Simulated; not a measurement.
# Nb2C3: from a guess to a relaxed structure

Aim: relax a trial structure of Nb2C3 and see where it ends.

Computed with an electronic-structure code (DFT PBE, scalar-relativistic, plane waves, PAW, unless a step's input says otherwise).

## (1) Starting point

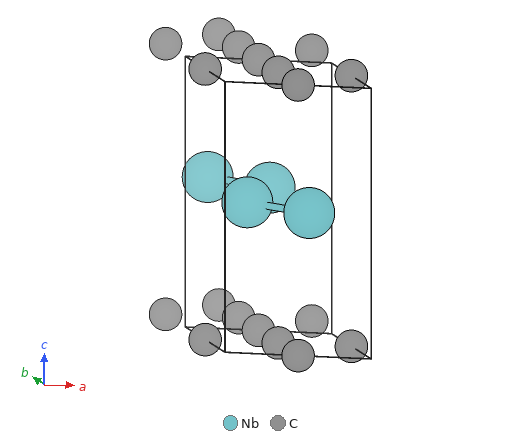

Start, viewed slightly off an axis; niobium teal, carbon grey. 1×2×1 cells are drawn. Atoms on the faces are drawn again on the opposite ones.

Structure file:

```
CELL_PARAMETERS angstrom
3.76603 0.00000 0.00000
-1.88301 3.26148 0.00000
0.00000 0.00000 6.84261
ATOMIC_POSITIONS crystal
Nb 0.33333 0.66667 0.50000
Nb 0.66667 0.33333 0.50000
C 0.50000 0.00000 0.00000
C 0.00000 0.50000 0.00000
C 0.50000 0.50000 0.00000
```

The cell is invented: random cell by space group and Wyckoff sites (P6/mmm, No. 191). Its size is a rough estimate.

## (2) Probe: one point on a coarse mesh

input.yaml

```yaml
crystal:
  lattice:
    - [3.76602929, 0.0, 0.0]
    - [-1.88301465, 3.26147704, 0.0]
    - [0.0, 0.0, 6.84261296]
  atoms:
    - { symbol: Nb, position: [0.33333333, 0.66666667, 0.5] }
    - { symbol: Nb, position: [0.66666667, 0.33333333, 0.5] }
    - { symbol: C, position: [0.5, 0.0, 0.0] }
    - { symbol: C, position: [0.0, 0.5, 0.0] }
    - { symbol: C, position: [0.5, 0.5, 0.0] }
basis:
  ecutwfc: 420
kpoints:
  mp_grid: { grid: [6, 6, 4] }
hamiltonian:
  xc: pbe
scf:
  occupations: { method: gaussian, width: 0.1 }
  lower_state_search: "off"
output:
  forces: true
  stress: true
  eigenvalues: true
```

Run with:

```console
dft run input.yaml --threads 1 --pin off --max-ram 2560MiB --backend cpu --events-out ev --progress --plain --runs-dir out
```

Log, shortened:

```text
Warning: RAYON_NUM_THREADS=1 ignored (pool sized by the plan → 1); use --threads N
[...]
Pseudopotentials: kind: paw
Pseudopotential: Nb, paw, valence charge 13, recommended cutoff 420 eV (normal), Nb.paw
Pseudopotential: C, paw, valence charge 4, recommended cutoff 420 eV (normal), C.paw
Functional definition: PBE
[...]
Crystal: 5 atoms, lattice volume = 84.047 Å³
Basis set: ecut = 420 eV, 1619 PW (Γ), exchange–correlation on 54×54×96 points (8 copies of the dense FFT grid, shifted against one another)
Bands: 24, of which v1, the nominal top of the filled ones, is band 19 counted from 1 (18 counted from 0)
Symmetry: 24 space group operations
Space group: P6/mmm (ITA 191), of the structure as read, at distance tolerance 4.4e-5 Å
[...]
SCF converged after 8 iterations
Free energy (F): -9839.173987 eV
[...]
E sigma→0 (E₀):  -9839.157187 eV
Entropy (-TS):   -0.033600 eV (-6.720 meV/atom)
Fermi energy:    8.777944 eV
[...]
--- Forces (eV/Å), atoms counted from 1 ---
  atom   1  Nb     0.00000000    -0.00000000    -0.00000000
  atom   2  Nb    -0.00000000     0.00000000     0.00000000
  atom   3  C     -0.00000000     0.00000000     0.00000000
  atom   4  C     -0.00000000     0.00000000     0.00000000
  atom   5  C     -0.00000000     0.00000000     0.00000000
[...]
--- Stress (GPa, compression-positive) ---
        4.870708      -0.000000       0.000000
       -0.000000       4.870708       0.000000
        0.000000       0.000000     -12.499136
  P = ⅓ Tr σ = -0.9192 GPa (-9.192 kbar)
--- Band table (eV; the first three rows and the last of 21) ---
[... band rows left out ...]
[...]
```

It took 3.7 s on 1 thread of AMD EPYC (Zen 3), shared host; peak memory 0.37 GiB.

Read-out: pressure -0.9 GPa, largest force 0.00 eV/Å, gap on this mesh none (metal). A guess like this is first relaxed loosely on the coarse mesh.

(Continued in part 2 of 4.)
